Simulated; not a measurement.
# Rock-salt TiC, an end member of the NbC–TiC series (64 atoms): cheaper and dearer calculations compared

One fixed geometry of rock-salt TiC, an end member of the NbC–TiC series (64 atoms) is solved on a ladder of settings. A setting counts as converged where the r.m.s. difference of forces stays under 1 % of the r.m.s. force.

Calculated with an electronic-structure code; Kohn-Sham DFT, PBE, PAW (set soft_2), plane waves.

### Step 1. The structure

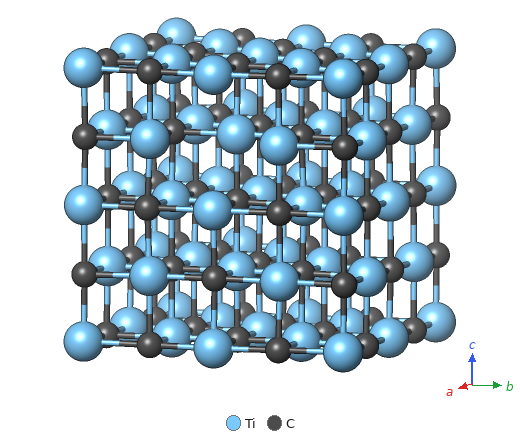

The starting structure, seen slightly off an axis (titanium blue, carbon dark grey). Some periodic images of atoms are drawn too.

The cell holds 64 atoms: 32 Ti and 32 C. Its edges and angles: a = 8.656 Å, b = 8.656 Å, c = 8.656 Å, α = 90.0°, β = 90.0°, γ = 90.0°. It derives from TiC. Rock-salt NbC, 2 x 2 x 2 conventional cells, 32 of 32 Nb sites given to Ti at random (x = 1.000), lattice by Vegard's rule (a = 4.328 Å); not relaxed, displaced by a Gaussian of 0.02 Å.

### Step 2. Plane-wave single point

This run is the reference for what follows, at a cutoff of 420 eV.

Input file input.yaml:

```yaml
crystal:
  lattice:
    - [8.656, 0.0, 0.0]
    - [0.0, 8.656, 0.0]
    - [0.0, 0.0, 8.656]
  atoms:
    - { symbol: Ti, position: [0.00203, 0.99923, 0.00138] }
    - { symbol: C, position: [0.25235, 0.0029, 0.99898] }
    - { symbol: Ti, position: [0.99947, 0.25155, 0.25092] }
    - { symbol: C, position: [0.25252, 0.25117, 0.25308] }
    - { symbol: Ti, position: [0.24841, 0.00368, 0.24895] }
    - { symbol: C, position: [0.00272, 0.00282, 0.2467] }
    - { symbol: Ti, position: [0.24725, 0.25418, 0.99799] }
    - { symbol: C, position: [0.0002, 0.25354, 0.9986] }
    - { symbol: Ti, position: [0.99904, 0.99993, 0.49985] }
    - { symbol: C, position: [0.25248, 0.00222, 0.49767] }
    - { symbol: Ti, position: [0.99943, 0.25388, 0.75145] }
    - { symbol: C, position: [0.25126, 0.25207, 0.75193] }
    - { symbol: Ti, position: [0.25193, 0.99703, 0.75045] }
    - { symbol: C, position: [0.99954, 0.00452, 0.74918] }
    - { symbol: Ti, position: [0.25134, 0.25078, 0.49701] }
    - { symbol: C, position: [0.99952, 0.24391, 0.49991] }
    - { symbol: Ti, position: [0.00315, 0.50025, 0.99626] }
    - { symbol: C, position: [0.25135, 0.49899, 0.99659] }
    - { symbol: Ti, position: [0.99513, 0.75296, 0.24902] }
    - { symbol: C, position: [0.24916, 0.7492, 0.25145] }
    - { symbol: Ti, position: [0.25233, 0.50185, 0.24898] }
    - { symbol: C, position: [0.00191, 0.50395, 0.25172] }
    - { symbol: Ti, position: [0.2509, 0.75175, 0.99919] }
    - { symbol: C, position: [0.00205, 0.74945, 0.99927] }
    - { symbol: Ti, position: [0.00425, 0.49868, 0.50005] }
    - { symbol: C, position: [0.24561, 0.49907, 0.49897] }
    - { symbol: Ti, position: [0.00401, 0.75323, 0.74725] }
    - { symbol: C, position: [0.24859, 0.75022, 0.74826] }
    - { symbol: Ti, position: [0.24828, 0.5005, 0.74826] }
    - { symbol: C, position: [0.00472, 0.50146, 0.74432] }
    - { symbol: Ti, position: [0.25009, 0.75054, 0.50084] }
    - { symbol: C, position: [0.99627, 0.75159, 0.50042] }
    - { symbol: Ti, position: [0.50325, 0.99714, 0.9997] }
    - { symbol: C, position: [0.75082, 0.99698, 0.99738] }
    - { symbol: Ti, position: [0.50094, 0.24529, 0.24959] }
    - { symbol: C, position: [0.74705, 0.24809, 0.25008] }
    - { symbol: Ti, position: [0.74708, 0.00109, 0.24904] }
    - { symbol: C, position: [0.49747, 0.003, 0.24777] }
    - { symbol: Ti, position: [0.75161, 0.24956, 0.99907] }
    - { symbol: C, position: [0.49921, 0.24504, 0.00163] }
    - { symbol: Ti, position: [0.49969, 0.00139, 0.49716] }
    - { symbol: C, position: [0.7489, 0.00276, 0.50029] }
    - { symbol: Ti, position: [0.49853, 0.25025, 0.74977] }
    - { symbol: C, position: [0.74442, 0.25149, 0.75068] }
    - { symbol: Ti, position: [0.75163, 0.00071, 0.74792] }
    - { symbol: C, position: [0.50093, 0.99724, 0.75157] }
    - { symbol: Ti, position: [0.74942, 0.24694, 0.50074] }
    - { symbol: C, position: [0.49981, 0.25291, 0.49829] }
    - { symbol: Ti, position: [0.50262, 0.50027, 0.00283] }
    - { symbol: C, position: [0.74794, 0.50171, 0.00038] }
    - { symbol: Ti, position: [0.50015, 0.74804, 0.25021] }
    - { symbol: C, position: [0.7504, 0.75167, 0.25302] }
    - { symbol: Ti, position: [0.75198, 0.49917, 0.25098] }
    - { symbol: C, position: [0.50401, 0.49538, 0.24798] }
    - { symbol: Ti, position: [0.75158, 0.74899, 0.00256] }
    - { symbol: C, position: [0.49741, 0.74633, 0.00225] }
    - { symbol: Ti, position: [0.4988, 0.50006, 0.49942] }
    - { symbol: C, position: [0.74933, 0.50039, 0.50429] }
    - { symbol: Ti, position: [0.49663, 0.74874, 0.75089] }
    - { symbol: C, position: [0.75353, 0.74982, 0.75159] }
    - { symbol: Ti, position: [0.751, 0.49881, 0.75095] }
    - { symbol: C, position: [0.5007, 0.50039, 0.74898] }
    - { symbol: Ti, position: [0.74997, 0.75811, 0.49974] }
    - { symbol: C, position: [0.50023, 0.74923, 0.50387] }
kpoints:
  mp_grid: { grid: [2, 2, 2] }
hamiltonian:
  xc: pbe
scf:
  occupations: { method: fermi_dirac, width: 0.05 }
output:
  forces: true
  stress: true
  populations: true
  dos:
    method: { smearing: { sigma: 0.08 } }
    de: 0.1
    projected: { site_lists: { C: [C], Ti: [Ti] } }
  eigenvalues: true
  write_density: true
  write_potential: true
  volumetric_format: npy
  elf: true
```

The run is started by

```console
> dft run input.yaml --threads 4 --pin off --max-ram 8192MiB --backend cpu --events-out ev --progress --plain --runs-dir out
```

Numbers of over 12 decimals in the logs are rounded to 6 here.

Output:

```text
Engine: dft, aarch64-unknown-linux-gnu
Pseudopotentials: kind: paw
Pseudopotential: Ti, paw, valence charge 12, recommended cutoff 420 eV (normal), Ti.paw
Pseudopotential: C, paw, valence charge 4, recommended cutoff 420 eV (normal), C.paw
Functional definition: PBE
  parameter kappa = 0.804
  parameter beta = 0.066725
  exchange = pbe_x(kappa = kappa, mu = beta*pi^2/3)
  correlation = pbe_c(beta = beta)
Crystal: 64 atoms, lattice volume = 648.562 Å³
Basis set: ecut = 420 eV, 12797 PW (Γ), exchange–correlation on 120×120×120 points (8 copies of the dense FFT grid, shifted against one another)
Bands: 320, of which v1, the nominal top of the filled ones, is band 256 counted from 1 (255 counted from 0)
Symmetry: 1 space group operations
Space group: P1 (ITA 1), of the structure as read, at distance tolerance 8.7e-5 Å
k-points: 8
Non-local potential: Ti, projectors of the file, l = 0: 3, l = 1: 2, l = 2: 3, l = 3: 1
Non-local potential: C, projectors of the file, l = 0: 2, l = 1: 2, l = 2: 1
PAW form: soft (Blöchl's): semilocal exchange-correlation on the pseudo side does not see the compensation charge
PAW one-centre angular grid: Ti, 590 points (default); XC on 64 Gauss nodes
PAW one-centre angular grid: C, 110 points (default); XC on 64 Gauss nodes
Initial density: superposition of atomic densities (neutral atoms: chi_scale 0, normalization atom), corrected by the library's trained network
Initial wavefunctions: pseudopotential atomic-orbital guess
Functional: x = pbe(κ = 0.804, μ = 0.219515), c = pbe(β = 0.066725)
SCF iter   1: F=—  HF=-88072.811513 eV  |F-HF|=—  |Δ(HF+E_count)|=         —  Δρ=3.29e-3  dr2=5.32e-2  ethr=1.77e-3  ⟨swp⟩=4.0  Hψ=9116  notcnv=0  defer=9
preconditioner: auto → Resta (q_TF=auto, 2.623 Å⁻¹)  ε∞=12.9  [insulator: Δε(μ)=0.206 eV  Ē_g=6.758 eV  σ=0.050 eV  W_gap=0.55  n_scr=202 (ndim 8)  ℏωp=23.3 eV  f_vac=0.000  D(μ)=20.93/eV (n_scr^D=170)  ε∞_Penn≈12.9]
SCF iter   2: F=—  HF=-88072.801449 eV  |F-HF|=—  |Δ(HF+E_count)|=   1.01e-2  Δρ=1.51e-3  dr2=7.82e-3  ethr=1.04e-5  ⟨swp⟩=2.0  Hψ=3525  notcnv=0  defer=185
SCF iter   3: F=—  HF=-88072.801924 eV  |F-HF|=—  |Δ(HF+E_count)|=   4.75e-4  Δρ=4.48e-4  dr2=7.78e-4  ethr=1.53e-6  ⟨swp⟩=2.0  Hψ=2543  notcnv=0  defer=185
SCF iter   4: F=—  HF=-88072.801926 eV  |F-HF|=—  |Δ(HF+E_count)|=   1.62e-6  Δρ=6.54e-5  dr2=1.91e-5  ethr=1.52e-7  ⟨swp⟩=2.0  Hψ=2895  notcnv=0  defer=185
SCF iter   5: F=—  HF=-88072.800410 eV  |F-HF|=—  |Δ(HF+E_count)|=   1.52e-3  Δρ=1.40e-5  dr2=7.68e-7  ethr=3.74e-9  ⟨swp⟩=3.1  Hψ=4155  notcnv=0  defer=185
SCF iter   6: F=-88072.800411 eV  HF=-88072.800411 eV  |F-HF|=3.70e-9  |Δ(HF+E_count)|=   2.65e-7  Δρ=2.92e-6  dr2=3.11e-8  ethr=1.95e-11  ⟨swp⟩=12.9  Hψ=14840  notcnv=0
SCF 1 converged in 6 iterations: F = -88072.800411 eV  dr2 = 3.11e-8
  greatest PAW one-centre occupation: 0.999 electrons in one spin orbital (limit 2), on the Ti atom at site 18 (counted from 0), in its partial waves of l = 0
SCF converged after 6 iterations
Free energy (F): -88072.800411 eV
Harris-Foulkes:  -88072.800411 eV  (|F-HF|=3.70e-9)
Internal energy: -88072.645391 eV  (E = F + TS)
E sigma→0 (E₀):  -88072.722901 eV
Entropy (-TS):   -0.155020 eV (-2.422 meV/atom)
Fermi energy:    14.683953 eV
--- Per-component energies (eV) ---
  E_band       = -3531.545758
  E_kinetic    = 11599.453515
  E_local      = -24788.004519  (includes V_loc(G=0)·N_el)
  E_nonlocal   = 1022.798150
  E_hartree    = 10067.686715
  E_xc         = -4719.227823
  E_vxc        = -5893.621545  (∫ρ·V_xc dr)
  E_paw        = -36647.879303  (= ΣΔE_a)
  E_vpaw       = -5607.552552  (= ΣTr[D̂ρ^β])
  E_aug_tail   = 0.004637  (compensation charges beyond the density's cutoff)
  E_ewald      = -44607.476763
  E_smearing   = -0.155020  (= −TS)
  E_closure    = 0.000000  (closes the sum)
  Σ components = -88072.800411   (vs F -88072.800411, Δ=0.00e0)
--- Forces (eV/Å), atoms counted from 1 ---
  atom   1  Ti    -0.12775616     0.29216821    -0.38532359
  atom   2  C     -0.29185592    -0.33414855     0.02387858
  atom   3  Ti     0.05440283    -0.04148810    -0.11081839
  atom   4  C     -0.42683042     0.03043092    -0.51675630
  atom   5  Ti     0.21605482    -0.44571958     0.03564043
  atom   6  C     -0.47883840    -0.09382902     0.32471931
  atom   7  Ti     0.67081413    -0.50755849     0.19644557
  atom   8  C     -0.06974266    -0.26479073     0.14265791
  atom   9  Ti     0.37178112     0.25874077    -0.02348307
  atom  10  C     -0.27400425    -0.25875199     0.24167662
  atom  11  Ti     0.16074397    -0.63007516    -0.39511486
  atom  12  C     -0.21721377    -0.24108345    -0.29711963
  atom  13  Ti    -0.14551064     0.82087691    -0.11696939
  atom  14  C      0.27808622    -0.36679223     0.05352351
[...]
atom  63  Ti    -0.08488674    -1.23709506     0.41073031
  atom  64  C     -0.17131303     0.20829509    -0.51109297
  max |Σ_I F_I| component: 1.01e-5 eV/Å
--- Stress (GPa, compression-positive) ---
        1.087122      -0.028824       0.017204
       -0.028824       1.065391      -0.004515
        0.017204      -0.004515       0.993238
  P = ⅓ Tr σ = 1.0486 GPa (10.486 kbar)
--- Band table (eV; the first three rows and the last of 8) ---
  k-point 0: bands = ["-41.8246", "-41.7967", "-41.7848", "-41.7821", [... 304 levels ...], "17.6826", "17.6852", "17.6898", "17.8693", "17.8736", "17.8805", "17.8862", "17.8871", "17.8920", "17.8956", "17.9018", "17.9065"]
[...]
--- Löwdin populations: 64 sites ---
  site symbol       q [e]
     0     Ti     11.1614
     1      C      4.7872
     2     Ti     11.1585
[...]
63      C      4.7913
  spilling = 0.003085 (of n_electrons = 512.000000)
```

Wall time 65 s (4 threads of Arm Neoverse V2, shared host); peak memory 4.6 GiB; 4.2 min of CPU time.

The column dr2 measures how far the density is from self-consistency, as an energy; F and HF (Harris–Foulkes) agree once it is small.

Read from the output:

```
free energy                             : -88072.8004 eV
free energy per atom                    : -1376.1375 eV/atom
SCF cycles                              : 6
pressure                                : 1.049 GPa
r.m.s. force component                  : 0.3436 eV/Å
longest force                           : 1.306 eV/Å
Fermi energy                            : 14.68 eV
levels partly filled by over 2 per cent : 18
spilling of the projection              : 0.003085
```

The r.m.s. force component of 0.34 eV/Å and the pressure of 1.0 GPa set the scale for the differences below.

### Step 3. Cutoff 350 eV

The basis is cut, and this run measures the price in accuracy. It goes from 420 to 350 eV.

input.yaml, the sections that differ from step 2:

```yaml
output:
  forces: true
  stress: true
  populations: intrinsic
  dos:
    method: { smearing: { sigma: 0.15 } }
    de: 0.1
    projected: { site_lists: { C: [C], Ti: [Ti] } }
  eigenvalues: true
basis:
  ecutwfc: "350 eV"
# crystal, kpoints, hamiltonian, scf: as in step 2
```

Output:

```text
Warning: basis.ecutwfc = 350 eV is below the records' recommended 420 eV, and the density's cutoff is lower with it unless basis.ecutrho_ratio is high enough to keep the records' density cutoff: compare with a run at a higher cutoff
[...]
Crystal: 64 atoms, lattice volume = 648.562 Å³
Basis set: ecut = 350 eV, 9771 PW (Γ), exchange–correlation on 108×108×108 points (8 copies of the dense FFT grid, shifted against one another)
Bands: 320, of which v1, the nominal top of the filled ones, is band 256 counted from 1 (255 counted from 0)
Symmetry: 1 space group operations
[...]
k-points: 8
[...]
SCF iter   1: F=—  HF=-88071.643606 eV  |F-HF|=—  |Δ(HF+E_count)|=         —  Δρ=4.42e-3  dr2=8.41e-2  ethr=1.77e-3  ⟨swp⟩=4.0  Hψ=8920  notcnv=0  defer=9
[...]
SCF iter   6: F=—  HF=-88071.638571 eV  |F-HF|=—  |Δ(HF+E_count)|=   9.25e-7  Δρ=4.39e-6  dr2=1.21e-7  ethr=3.11e-10  ⟨swp⟩=2.0  Hψ=3264  notcnv=0  defer=131
SCF iter   7: F=-88071.638571 eV  HF=-88071.638571 eV  |F-HF|=1.89e-9  |Δ(HF+E_count)|=   4.92e-9  Δρ=9.38e-7  dr2=4.71e-9  ethr=1.95e-11  ⟨swp⟩=7.9  Hψ=9015  notcnv=0
SCF 1 converged in 7 iterations: F = -88071.638571 eV  dr2 = 4.71e-9
[...]
SCF converged after 7 iterations
Free energy (F): -88071.638571 eV
[...]
Internal energy: -88071.483705 eV  (E = F + TS)
E sigma→0 (E₀):  -88071.561138 eV
Entropy (-TS):   -0.154866 eV (-2.420 meV/atom)
Fermi energy:    14.684057 eV
[...]
Σ components = -88071.638571   (vs F -88071.638571, Δ=0.00e0)
--- Forces (eV/Å), atoms counted from 1 ---
  atom   1  Ti    -0.12873679     0.29409626    -0.38712629
  atom   2  C     -0.29119552    -0.33369739     0.02412563
  atom   3  Ti     0.05491130    -0.04024543    -0.11205544
  atom   4  C     -0.42746737     0.03160277    -0.51901242
[...]
atom  64  C     -0.17116100     0.20902150    -0.51215360
  max |Σ_I F_I| component: 4.35e-6 eV/Å
--- Stress (GPa, compression-positive) ---
        1.258613      -0.027972       0.017086
       -0.027972       1.236630      -0.004243
        0.017086      -0.004243       1.166522
  P = ⅓ Tr σ = 1.2206 GPa (12.206 kbar)
--- Band table (eV; the first three rows and the last of 8) ---
[...]
--- intrinsic populations: 64 sites ---
  site symbol       q [e]
     0     Ti     11.1823
     1      C      4.8160
     2     Ti     11.1795
[...]
63      C      4.8201
  spilling = 0.000000 (of n_electrons = 512.000000)
```

Run time: 48 s. Hardware: 4 threads; peak memory 3.9 GiB; 3.2 min of CPU time.

The program notes that the cutoff lies under the one recommended for these potentials.

Forces differ from the reference by 1.4 meV/Å r.m.s., 0.42 % of their size, within a tolerance of 1 %; the energy by +18 meV/atom and the pressure by +0.17 GPa.

### Step 4. Functional LDA

LDA has no gradient correction and tends to overbind.

This step: Kohn-Sham DFT, LDA, PAW (set soft_2), plane waves.

input.yaml, the sections that differ from step 3:

```yaml
hamiltonian:
  xc: lda
output:
  forces: true
  stress: true
  populations: intrinsic
  dos:
    method: { smearing: { sigma: 0.1 } }
    de: 0.1
    projected: { site_lists: { C: [C], Ti: [Ti] } }
  eigenvalues: true
# crystal, kpoints, scf: as in step 3
# basis: removed
```

Output:

```text
[...]
Crystal: 64 atoms, lattice volume = 648.562 Å³
Basis set: ecut = 420 eV, 12797 PW (Γ)
Bands: 320, of which v1, the nominal top of the filled ones, is band 256 counted from 1 (255 counted from 0)
Symmetry: 1 space group operations
[...]
k-points: 8
[...]
SCF iter   1: F=—  HF=-86244.777373 eV  |F-HF|=—  |Δ(HF+E_count)|=         —  Δρ=1.02e-2  dr2=8.40e-1  ethr=1.77e-3  ⟨swp⟩=4.0  Hψ=9158  notcnv=0  defer=9
[...]
SCF iter   6: F=—  HF=-86244.610763 eV  |F-HF|=—  |Δ(HF+E_count)|=   4.13e-4  Δρ=6.47e-6  dr2=9.38e-7  ethr=2.71e-9  ⟨swp⟩=2.0  Hψ=3010  notcnv=0  defer=196
SCF iter   7: F=-86244.610763 eV  HF=-86244.610763 eV  |F-HF|=4.02e-8  |Δ(HF+E_count)|=   8.41e-8  Δρ=1.83e-6  dr2=4.68e-8  ethr=1.95e-11  ⟨swp⟩=8.9  Hψ=9478  notcnv=0
SCF 1 converged in 7 iterations: F = -86244.610763 eV  dr2 = 4.68e-8
[...]
SCF converged after 7 iterations
Free energy (F): -86244.610763 eV
[...]
Internal energy: -86244.448542 eV  (E = F + TS)
E sigma→0 (E₀):  -86244.529653 eV
Entropy (-TS):   -0.162221 eV (-2.535 meV/atom)
Fermi energy:    14.361834 eV
[...]
Σ components = -86244.610763   (vs F -86244.610763, Δ=0.00e0)
--- Forces (eV/Å), atoms counted from 1 ---
  atom   1  Ti    -0.11980922     0.28043653    -0.36035759
  atom   2  C     -0.29605786    -0.34074375     0.02038425
  atom   3  Ti     0.05606729    -0.05737371    -0.09804768
  atom   4  C     -0.41105033     0.01590600    -0.48081269
[...]
atom  64  C     -0.17504660     0.20229488    -0.49194421
  max |Σ_I F_I| component: 9.40e-6 eV/Å
--- Stress (GPa, compression-positive) ---
      -11.853299      -0.028079       0.017871
       -0.028079     -11.863026      -0.002224
        0.017871      -0.002224     -11.935788
  P = ⅓ Tr σ = -11.8840 GPa (-118.840 kbar)
--- Band table (eV; the first three rows and the last of 8) ---
[...]
--- intrinsic populations: 64 sites ---
  site symbol       q [e]
     0     Ti     11.2161
     1      C      4.7821
     2     Ti     11.2132
[...]
63      C      4.7861
  spilling = 0.000000 (of n_electrons = 512.000000)
```

Run time: 61 s. Hardware: 4 threads; peak memory 4.6 GiB; 4 min of CPU time.

Forces differ from the reference by 17 meV/Å r.m.s., 5.1 % of their size; the pressure by -13 GPa.

### Step 5. Dispersion D3(BJ)

Semilocal functionals miss long-range dispersion, so a term for it is added. Such a term doesn't depend on the density, so the levels stay.

This step: Kohn-Sham DFT, PBE+D3(BJ), PAW (set soft_2), plane waves.

input.yaml: that of step 4 with these lines changed.

```diff
@@ -10,3 +10,4 @@
 hamiltonian:
-  xc: lda
+  xc: pbe
+  dispersion: d3bj
 scf:
@@ -18,3 +19,3 @@
   dos:
-    method: { smearing: { sigma: 0.1 } }
+    method: { smearing: { sigma: 0.15 } }
     de: 0.1
```

Output:

```text
[...]
Crystal: 64 atoms, lattice volume = 648.562 Å³
Basis set: ecut = 420 eV, 12797 PW (Γ), exchange–correlation on 120×120×120 points (8 copies of the dense FFT grid, shifted against one another)
Bands: 320, of which v1, the nominal top of the filled ones, is band 256 counted from 1 (255 counted from 0)
Symmetry: 1 space group operations
[...]
k-points: 8
[...]
SCF iter   1: F=—  HF=-88101.396569 eV  |F-HF|=—  |Δ(HF+E_count)|=         —  Δρ=3.29e-3  dr2=5.32e-2  ethr=1.77e-3  ⟨swp⟩=4.0  Hψ=9116  notcnv=0  defer=9
[...]
SCF iter   5: F=—  HF=-88101.385466 eV  |F-HF|=—  |Δ(HF+E_count)|=   1.52e-3  Δρ=1.40e-5  dr2=7.68e-7  ethr=3.74e-9  ⟨swp⟩=3.1  Hψ=4155  notcnv=0  defer=185
SCF iter   6: F=-88101.385466 eV  HF=-88101.385466 eV  |F-HF|=3.70e-9  |Δ(HF+E_count)|=   2.65e-7  Δρ=2.92e-6  dr2=3.11e-8  ethr=1.95e-11  ⟨swp⟩=9.0  Hψ=9487  notcnv=0
SCF 1 converged in 6 iterations: F = -88101.385466 eV  dr2 = 3.11e-8
[...]
SCF converged after 6 iterations
Free energy (F): -88101.385466 eV
[...]
Internal energy: -88101.230446 eV  (E = F + TS)
E sigma→0 (E₀):  -88101.307956 eV
Entropy (-TS):   -0.155020 eV (-2.422 meV/atom)
Fermi energy:    14.683953 eV
[...]
Σ components = -88101.385466   (vs F -88101.385466, Δ=0.00e0)
--- Forces (eV/Å), atoms counted from 1 ---
  atom   1  Ti    -0.12675239     0.29185352    -0.38471198
  atom   2  C     -0.29204306    -0.33407886     0.02417803
  atom   3  Ti     0.05393091    -0.04134161    -0.11000541
  atom   4  C     -0.42654551     0.03039683    -0.51706632
[...]
atom  64  C     -0.17131531     0.20857044    -0.51144184
  max |Σ_I F_I| component: 1.22e-5 eV/Å
--- Stress (GPa, compression-positive) ---
       -6.245309      -0.028806       0.017147
       -0.028806      -6.267079      -0.004552
        0.017147      -0.004552      -6.339207
  P = ⅓ Tr σ = -6.2839 GPa (-62.839 kbar)
--- Band table (eV; the first three rows and the last of 8) ---
[...]
--- intrinsic populations: 64 sites ---
  site symbol       q [e]
     0     Ti     11.1824
     1      C      4.8159
     2     Ti     11.1796
[...]
63      C      4.8200
  spilling = 0.000000 (of n_electrons = 512.000000)
```

Run time: 57 s. Hardware: 4 threads; peak memory 4.6 GiB.

Forces differ from the reference by 0.49 meV/Å r.m.s., 0.14 % of their size; the pressure by -7.3 GPa.

(Continued in part 2 of 2.)

[Logs are printed without paths, hosts, clocks, repeated set-up lines and the standing remarks that a program may print on its own settings, such as how far it seeks lower states.]

[Hosts, paths, dates, database ids (printed as entryN), source tags and the programs' standing remarks are cut or masked in the printed files.]
